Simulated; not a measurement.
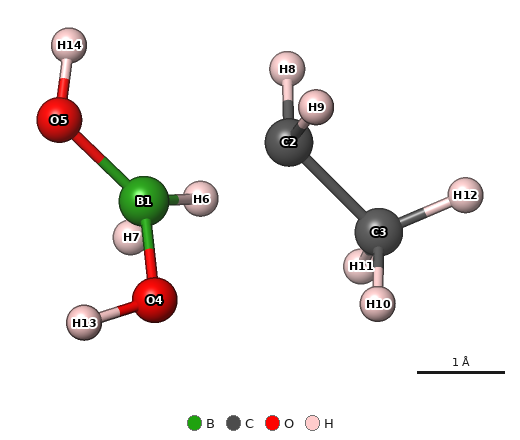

Figure 1. The structure as given in the input (ball-and-stick view, seen at a tilt; atoms are numbered from 1 in the order of the input). Bond lengths as drawn: B–H 1.29 Å, B–O 1.38 to 1.39 Å, C–C 1.53 Å, C–H 1.09 to 1.10 Å and H–O 0.95 Å.

## Geometry relaxation, with input and output: C2H9BO2 (part 1 of 2)

- system: C2H9BO2
- method: RKS B3LYP-D4/def2-SVP

The input holds or restrains some coordinates. It belongs to a series of runs on one base structure; here: pulled along the bonds that form and break, towards end B. Figures and captions count atoms from 1; the log counts them from 0 in places.

## Input file
```yaml
crystal:
  periodic: [false, false, false]
  atoms:
    - { symbol: B, position_ang: [-1.089, 0.2541, 0.1907] }
    - { symbol: C, position_ang: [0.5889, -0.5146, 0.3664] }
    - { symbol: C, position_ang: [1.5643, -0.216, -0.7725] }
    - { symbol: O, position_ang: [-1.5417, 0.1092, -1.1071] }
    - { symbol: O, position_ang: [-1.9513, 0.072, 1.263] }
    - { symbol: H, position_ang: [0.0738, 0.794, 0.3445] }
    - { symbol: H, position_ang: [-0.4494, 1.6272, 0.319] }
    - { symbol: H, position_ang: [1.0538, -0.3456, 1.3444] }
    - { symbol: H, position_ang: [0.3521, -1.5818, 0.327] }
    - { symbol: H, position_ang: [1.0686, -0.3845, -1.7242] }
    - { symbol: H, position_ang: [1.9071, 0.8182, -0.7512] }
    - { symbol: H, position_ang: [2.4415, -0.8597, -0.7194] }
    - { symbol: H, position_ang: [-2.4744, 0.284, -1.1967] }
    - { symbol: H, position_ang: [-1.5444, -0.0564, 2.116] }
basis:
  gaussian: { orbitals: def2-SVP }
hamiltonian:
  xc: b3lyp
  dispersion: d4
relax:
  f_tol: 0.15
  max_steps: 25
  restrain:
    - { distance: [0, 6], at: 1.15, k: 30.0 }
    - { distance: [5, 1], at: 1.07, k: 30.0 }
    - { distance: [0, 1], at: 2.9, k: 30.0 }
    - { distance: [5, 6], at: 1.92, k: 30.0 }
```

Run on 2 threads of Arm Neoverse V1, 24 GiB of memory available, shared host.

Launch command:
```bash
dft run input.yaml --threads 2 --pin off --max-ram 3072MiB --backend cpu --events-out ev --progress --plain --runs-dir out
```

## Output
```
The last accepted step is kept in [file] (removed where the run ends without a failure and the disk answers)
Engine: dft, aarch64-unknown-linux-gnu
Functional definition: B3LYP
  parameter a0 = 0.2
  parameter ax = 0.72
  parameter ac = 0.81
  exchange = (1 - a0 - ax)*slater_x + ax*b88_x + a0*exact_x
  correlation = (1 - ac)*vwn_rpa_c + ac*lyp_c
1271 factors; integrals over basis functions are off by at most 5.5e-4 eV
mean field evaluation 1: about -6974.1657 eV, gradient 7.7e1 eV
mean field evaluation 2: about -6961.6280 eV, gradient 1.1e2 eV
mean field evaluation 4: about -6986.2318 eV, gradient 4.2e0 eV
mean field evaluation 8: about -6986.3079 eV, gradient 9.1e-2 eV
mean field evaluation 16: about -6986.3079 eV, gradient 2.0e-5 eV
mean field -6986.30788581 eV, -256.7420793138 hartree, gradient 2.0e-5 eV, S^2 0.000000; 0 other end points of the search recorded, 0 dependent functions left out
the calculation of the forces begins
reference -6986.30812376 eV, -256.7420880585 hartree; 21, 21 occupied and 94, 94 virtual orbitals, 1271 factors
relax step   1: F+E_penalty+E_count = -6986.69150891 eV  Δ(F+E_penalty+E_count) = +0.000e0 eV  max|allowed force component| = 1.428e0 eV/Å  E_restraint = 33.30378992 eV  max|allowed force component, restraints' pulls added| = 3.173e1 eV/Å  Δτ_max = 0.0000 Å  (26 SCF iters, accepted)
  distance B 0 - H 6 = 1.5202 Å
  distance H 5 - C 1 = 1.4065 Å
  distance B 0 - C 1 = 1.8539 Å
  distance H 5 - H 6 = 0.9842 Å
these checks for a lower state are left out or cut short: starts, cluster_reference, orbital_swaps, neighbouring_geometries, increment
1272 factors; integrals over basis functions are off by at most 1.2e-3 eV
mean field -6986.26793616 eV, -256.7406111915 hartree, gradient 2.1e-5 eV, S^2 0.000000; 0 other end points of the search recorded, 0 dependent functions left out
[... from here on the field's lines of each further geometry are left out, up to the last ...]
relax step   2: F+E_penalty+E_count = -6986.63400077 eV  Δ(F+E_penalty+E_count) = +5.751e-2 eV  max|allowed force component| = 2.079e0 eV/Å  E_restraint = 16.62783033 eV  max|allowed force component, restraints' pulls added| = 2.302e1 eV/Å  Δτ_max = 0.1950 Å  (32 SCF iters, accepted)
relax step   3: F+E_penalty+E_count = -6987.09079081 eV  Δ(F+E_penalty+E_count) = -4.568e-1 eV  max|allowed force component| = 2.921e0 eV/Å  E_restraint = 6.16700163 eV  max|allowed force component, restraints' pulls added| = 1.347e1 eV/Å  Δτ_max = 0.1950 Å  (33 SCF iters, accepted)
relax step   4: F+E_penalty+E_count = -6987.33027711 eV  Δ(F+E_penalty+E_count) = -2.395e-1 eV  max|allowed force component| = 2.949e0 eV/Å  E_restraint = 1.12970314 eV  max|allowed force component, restraints' pulls added| = 4.958e0 eV/Å  Δτ_max = 0.1949 Å  (34 SCF iters, accepted)
relax step   5: F+E_penalty+E_count = -6988.17326023 eV  Δ(F+E_penalty+E_count) = -8.430e-1 eV  max|allowed force component| = 1.434e0 eV/Å  E_restraint = 0.09566686 eV  max|allowed force component, restraints' pulls added| = 1.232e0 eV/Å  Δτ_max = 0.1947 Å  (28 SCF iters, accepted)
relax step   6: F+E_penalty+E_count = -6988.72884279 eV  Δ(F+E_penalty+E_count) = -5.556e-1 eV  max|allowed force component| = 1.470e0 eV/Å  E_restraint = 0.02409230 eV  max|allowed force component, restraints' pulls added| = 1.470e0 eV/Å  Δτ_max = 0.1948 Å  (28 SCF iters, accepted)
relax step   7: F+E_penalty+E_count = -6988.94859687 eV  Δ(F+E_penalty+E_count) = -2.198e-1 eV  max|allowed force component| = 3.001e0 eV/Å  E_restraint = 0.03148277 eV  max|allowed force component, restraints' pulls added| = 3.001e0 eV/Å  Δτ_max = 0.1937 Å  (35 SCF iters, accepted)
relax step   8: F+E_penalty+E_count = -6989.21405718 eV  Δ(F+E_penalty+E_count) = -2.655e-1 eV  max|allowed force component| = 9.818e-1 eV/Å  E_restraint = 0.02171296 eV  max|allowed force component, restraints' pulls added| = 7.791e-1 eV/Å  Δτ_max = 0.2000 Å  (27 SCF iters, accepted)
relax step   9: F+E_penalty+E_count = -6989.27584476 eV  Δ(F+E_penalty+E_count) = -6.179e-2 eV  max|allowed force component| = 8.153e-1 eV/Å  E_restraint = 0.02399686 eV  max|allowed force component, restraints' pulls added| = 3.930e-1 eV/Å  Δτ_max = 0.2000 Å  (27 SCF iters, accepted)
relax step  10: F+E_penalty+E_count = -6989.29463791 eV  Δ(F+E_penalty+E_count) = -1.879e-2 eV  max|allowed force component| = 7.772e-1 eV/Å  E_restraint = 0.01450676 eV  max|allowed force component, restraints' pulls added| = 2.292e-1 eV/Å  Δτ_max = 0.2000 Å  (27 SCF iters, accepted)
relax step  11: F+E_penalty+E_count = -6989.31015282 eV  Δ(F+E_penalty+E_count) = -1.551e-2 eV  max|allowed force component| = 7.178e-1 eV/Å  E_restraint = 0.01619500 eV  max|allowed force component, restraints' pulls added| = 2.023e-1 eV/Å  Δτ_max = 0.1081 Å  (29 SCF iters, accepted)
relax step  12: F+E_penalty+E_count = -6989.32078241 eV  Δ(F+E_penalty+E_count) = -1.063e-2 eV  max|allowed force component| = 6.930e-1 eV/Å  E_restraint = 0.02164567 eV  max|allowed force component, restraints' pulls added| = 2.390e-1 eV/Å  Δτ_max = 0.1252 Å  (28 SCF iters, accepted)
the calculation of the forces begins
reference -6988.99904327 eV, -256.8409775265 hartree; 21, 21 occupied and 94, 94 virtual orbitals, 1271 factors
relax step  13: F+E_penalty+E_count = -6989.31870121 eV  Δ(F+E_penalty+E_count) = +2.081e-3 eV  max|allowed force component| = 7.471e-1 eV/Å  E_restraint = 0.01524382 eV  max|allowed force component, restraints' pulls added| = 1.006e-1 eV/Å  Δτ_max = 0.0544 Å  (29 SCF iters, accepted)
```

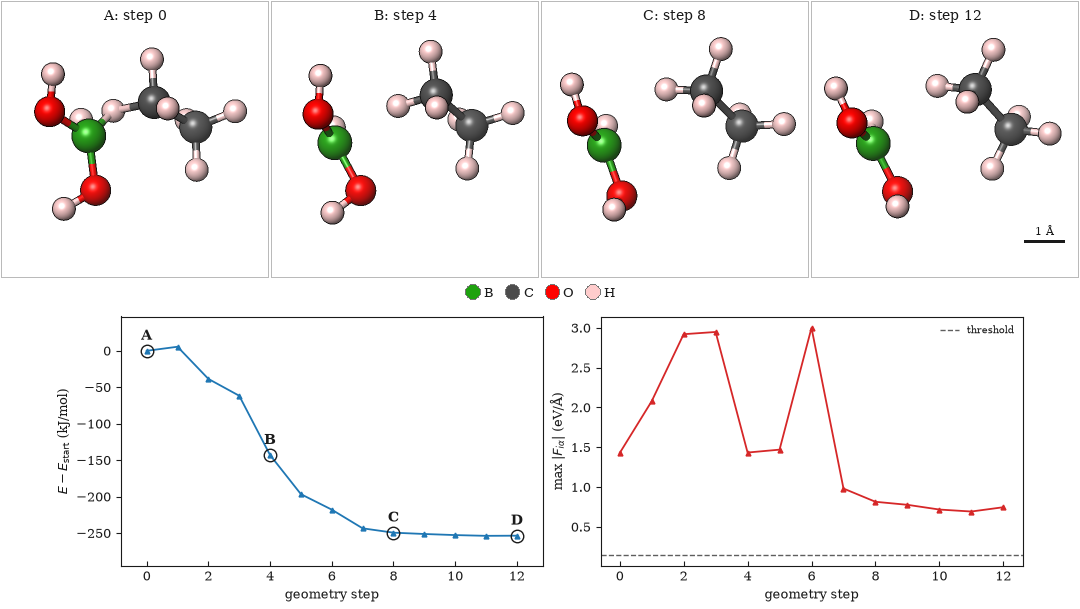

Figure 2. Frames of the restrained relaxation (ball-and-stick view, seen at a tilt) above the curves, on which the letters mark them (the first geometry is step 0 here and step 1 in the log).

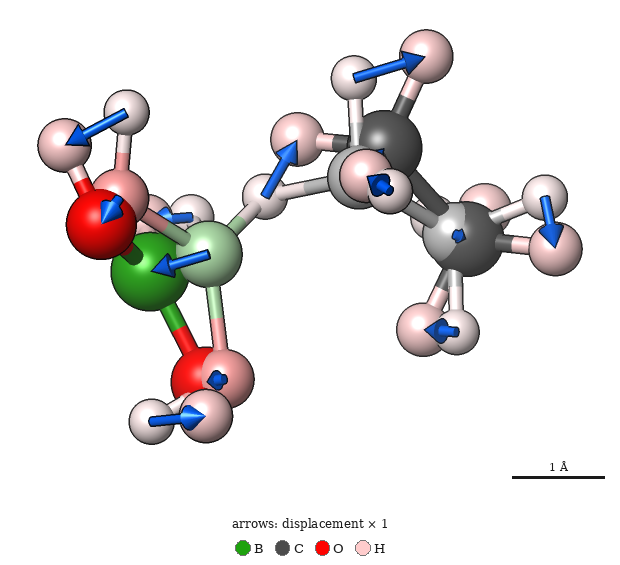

Figure 3. Start (faint) and end (solid) with the displacements as blue arrows, at true length (ball-and-stick view, seen at a tilt). The two geometries are laid on each other by the best rigid fit. After 12 geometry steps the energy has fallen by 253.5 kJ/mol. The largest force component goes from 1.4 to 0.75 eV/Å. The atom that moves furthest after the best rigid fit is H8 (0.83 Å). By element the largest moves are H 0.83 Å, B 0.69 Å, C 0.50 Å, O 0.41 Å. Among the contacts that change: B1–H6 1.291 → 2.257 Å, B1–H7 1.520 → 1.175 Å, C2–H6 1.406 → 1.085 Å, B1–O4 1.382 → 1.359 Å. New bonds form: B1–H7 (1.52 → 1.18 Å), C2–H6 (1.41 → 1.09 Å). Bonds break: B1–H6 (1.29 → 2.26 Å). Among the angles that change: H6–C2–H9 145.9° → 107.8°, C3–C2–H6 92.3° → 110.7°, H6–C2–H8 91.5° → 107.8°. (Atoms are counted from 1 in the order of the input.)

```
  distance B 0 - H 6 = 1.1750 Å
  distance H 5 - C 1 = 1.0852 Å
  distance B 0 - C 1 = 2.9092 Å
  distance H 5 - H 6 = 1.9286 Å
1271 factors; integrals over basis functions are off by at most 6.4e-4 eV
mean field -6988.99879585 eV, -256.8409684340 hartree, gradient 5.4e-6 eV, S^2 0.000000; 1 other end points of the search recorded, 0 dependent functions left out
the calculation of the forces begins
reference -6988.99904327 eV, -256.8409775265 hartree; 21, 21 occupied and 94, 94 virtual orbitals, 1271 factors
Total energy: -6989.31894863 eV, -256.8527338317 hartree
Atom 0 at    -1.595403     0.742542     0.208028 Å, force    -0.573573    -0.559341    -0.274145 eV/Å
Atom 1 at     1.043526    -0.444955     0.506988 Å, force     0.495224    -0.548407    -0.162240 eV/Å
Atom 2 at     1.680844    -0.244241    -0.867184 Å, force     0.037072    -0.014764    -0.001832 eV/Å
Atom 3 at    -1.619867     0.418432    -1.111673 Å, force    -0.080901     0.024395     0.071070 eV/Å
Atom 4 at    -2.332005     0.001590     1.088583 Å, force     0.013109     0.071230     0.017152 eV/Å
Atom 5 at     0.553922     0.464483     0.839902 Å, force    -0.022803     0.266223     0.214923 eV/Å
Atom 6 at    -0.932549     1.655343     0.536848 Å, force     0.146651     0.747063     0.161816 eV/Å
Atom 7 at     1.793632    -0.721296     1.267014 Å, force     0.008246     0.006950     0.000496 eV/Å
Atom 8 at     0.288483    -1.247645     0.491944 Å, force     0.010931     0.011879     0.001020 eV/Å
Atom 9 at     0.919547     0.034425    -1.612245 Å, force     0.012201    -0.001932     0.015792 eV/Å
Atom 10 at     2.439980     0.556964    -0.844003 Å, force    -0.035739    -0.036493    -0.007351 eV/Å
Atom 11 at     2.182040    -1.161076    -1.222083 Å, force    -0.016803     0.025624     0.015618 eV/Å
Atom 12 at    -2.179183    -0.353300    -1.284637 Å, force     0.029014     0.031247     0.006717 eV/Å
Atom 13 at    -2.243067     0.298834     2.002418 Å, force    -0.022631    -0.023674    -0.059037 eV/Å
Dipole moment:    -0.135546    -0.103080     0.283113 e Å
```

## Trajectory as extended XYZ (Å, eV, eV/Å), 13 frames, from step=1 to step=13
```
14
Properties=species:S:1:pos:R:3:forces:R:3 step=1 energy=-6986.69151
B    -1.0890    0.2541    0.1907    0.6278  -0.6904   0.2015
C     0.5889   -0.5146    0.3664   -0.2496  -0.7532  -0.5276
C     1.5643   -0.2160   -0.7725   -0.2368  -0.0942   0.3560
O    -1.5417    0.1092   -1.1071    0.6890  -0.1536   0.0073
O    -1.9513    0.0720    1.2630   -0.2823   0.0174  -0.4198
H     0.0738    0.7940    0.3445   -0.0152   1.4278   0.1757
H    -0.4494    1.6272    0.3190   -0.1409   0.0650  -0.0723
H     1.0538   -0.3456    1.3444    0.0333   0.1519   0.3241
H     0.3521   -1.5818    0.3270   -0.4823  -0.2374   0.0502
H     1.0686   -0.3845   -1.7242   -0.1743  -0.0717  -0.4714
H     1.9071    0.8182   -0.7512    0.1697   0.4562  -0.0376
H     2.4415   -0.8597   -0.7194    0.3587  -0.1883  -0.0003
H    -2.4744    0.2840   -1.1967   -0.5331   0.1124   0.0453
H    -1.5444   -0.0564    2.1160    0.2360  -0.0419   0.3691
14
Properties=species:S:1:pos:R:3:forces:R:3 step=2 energy=-6986.63400
B    -1.1867    0.3968    0.1844    1.2712   2.0786   0.5880
C     0.7091   -0.5538    0.3777   -1.4478   1.3297  -0.6266
C     1.5777   -0.2164   -0.7798    1.0522  -0.3555  -0.0198
O    -1.5491    0.1121   -1.1082    0.3802  -0.3168  -0.1109
O    -1.9705    0.0733    1.2691   -0.4020  -0.5963  -0.1052
H     0.1693    0.6241    0.3510   -0.6198  -1.6824   0.1294
H    -0.5737    1.6948    0.3071   -0.7250  -0.8519  -0.1293
H     1.0670   -0.3451    1.3608    1.1223  -0.0824   1.1107
H     0.3533   -1.5885    0.3284   -0.7504   0.2053   0.0406
H     1.0666   -0.3855   -1.7272   -0.2257  -0.0869  -0.2438
H     1.9094    0.8224   -0.7518    0.1893   0.3520  -0.0531
H     2.4485   -0.8615   -0.7224    0.7346  -0.1688  -0.4271
H    -2.4809    0.2835   -1.2046   -0.6925  -0.0241  -0.2528
H    -1.5402   -0.0562    2.1156    0.1135   0.1997   0.0999
```

Cost: the B3LYP-D4/def2-SVP relaxation behind this (14 atoms in its input) took 42 s of wall time on 2 threads of Arm Neoverse V1. The machine was shared, and the program was a development build.
